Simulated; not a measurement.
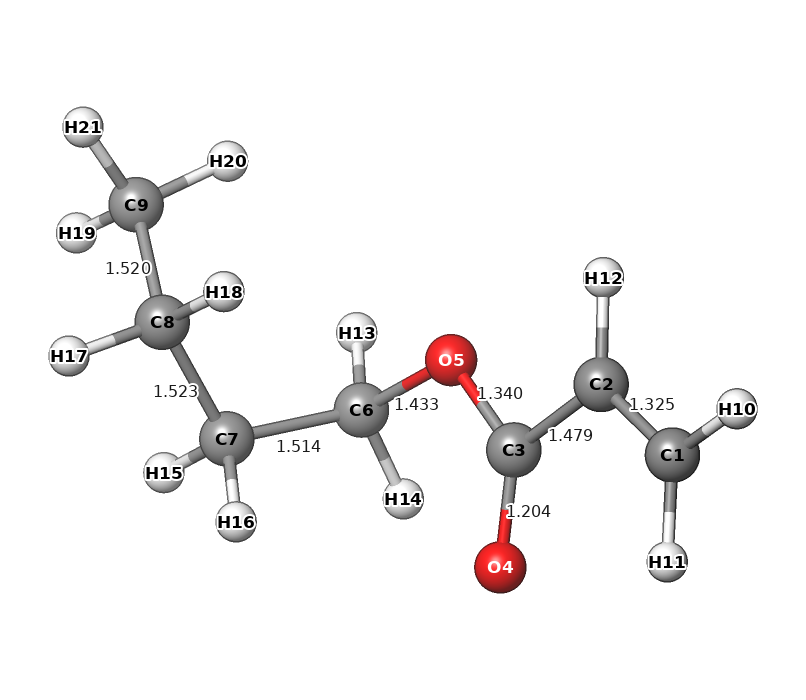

Bond lengths are marked in Å; every bond is drawn as one stick. The geometry was computed by an optimisation with PBE0-D4/def2-TZVP. No frequency run is at hand to confirm it as a minimum.

Which of the marked bonds are single, double, triple or aromatic?

C1–C2 double; C2–C3 single; C3–O4 double; C3–O5 single; O5–C6 single; C6–C7 single; C7–C8 single; C8–C9 single.

Write the SMILES.

C=CC(=O)OCCCC

The PBE0-D4/def2-TZVP relaxation behind this took 37 s of wall time on one NVIDIA H100 GPU, with 5 threads of AMD EPYC 7R13. Shared host and GPU; development build.
